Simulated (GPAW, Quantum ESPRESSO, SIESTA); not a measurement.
# In-plane stress of diamond Si under biaxial strain, GPAW plane waves, PBE

Calculated with GPAW 26.7.0: PBE; plane waves, PAW, 650 eV; k-mesh 4×4×4. The first two cell vectors are strained alike from typed lattice constants; the third vector's length and the atoms are relaxed. The geometries are those relaxed at QE, PBE.

| in-plane strain (%) | in-plane stress (GPa, compression positive) |
| --- | --- |
| -4 | ? |
| -3 | 5.881 |
| -2 | 3.953 |
| -1 | 2.096 |
| 0 | 0.2801 |
| +1 | -1.333 |
| +2 | -2.89 |
| +3 | -4.31 |
| +4 | -5.578 |

**Question.** Fit a second-order form in the logarithmic strain to the rows given and extrapolate to the withheld row.

**Working.**

With u = ln[(1 + ε)/(1 + ε0)], counted from the row at ε0 = +0 % where y0 = 0.2801, a second-order form y = y0 + a u + b u² makes v = (y − y0)/u a line in u.

| u | v |
| --- | --- |
| -0.0304592 | -183.882 |
| -0.0202027 | -181.802 |
| -0.0100503 | -180.681 |
| 0.00995033 | -162.115 |
| 0.0198026 | -160.085 |
| 0.0295588 | -155.287 |
| 0.0392207 | -149.362 |

With n = 7: mean u = 0.00540289, mean v = -167.602, Σ(u − ū)² = 0.0041357, Σ(u − ū)(v − v̄) = 2.1970. Slope b = 2.1970 / 0.0041357 = 531.24; intercept a = v̄ − b ū = -170.47.

At the withheld row u = -0.04082, v = a + b u = -192.2, and y = y0 + u v.

Prediction at -4: 8.124 GPa. The run gave 7.962 GPa, so the fit is high by 0.16 GPa (2.0 % of the value).

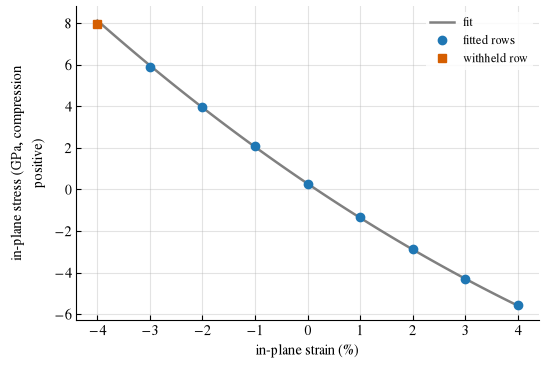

The fit, the rows that it rests on and the withheld row.

The first-order term gives a biaxial modulus of 170 GPa at ε0. The second-order term makes up 11 % of v at the withheld row. Among the rows given, the largest miss of the fit is at -3, by 0.084 GPa (0.62 % of the range of the table).

Limits: The nuclei are static. The DFT runs use Fermi–Dirac occupations of width 0.01 eV, and energies are free energies.

Measured cost of this study's runs, whether or not they are used above (PBE, Si, 8 atoms, k-mesh 4×4×4), all on 2 MPI ranks of AMD EPYC 9B45 (Zen 5), shared host:

| program | run | runs | wall time |
| --- | --- | --- | --- |
| Quantum ESPRESSO's pw.x | cell relaxation | 9 | 15 to 56 s each |
| Quantum ESPRESSO's pw.x | SCF | 1 | 8.6 s |

[Hosts, paths, dates, database ids (printed as entryN), source tags and the programs' standing remarks are cut or masked in the printed files.]

[This study's Quantum ESPRESSO runs used version 7.5.]
